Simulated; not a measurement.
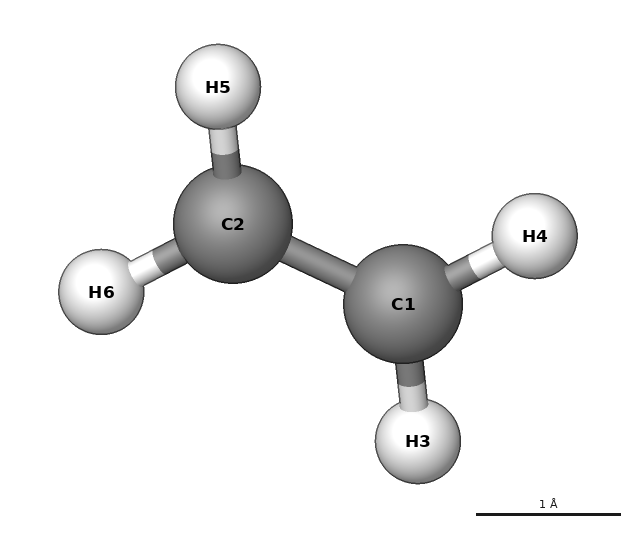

Atoms carry their numbers in the input. Computed geometry: PBE0-D4/def2-TZVP optimisation. No frequency run is at hand to confirm it as a minimum.

Give these bond angles: C2–C1–H3, H3–C1–H4.

```
   angle  degrees
C2–C1–H3    121.7
H3–C1–H4    116.7
```

Cost: the PBE0-D4/def2-TZVP relaxation behind this (6 atoms in its input) took 1 s of wall time on 4 threads of Intel Xeon 6975P-C. The host was shared with other jobs. The program was a development build.
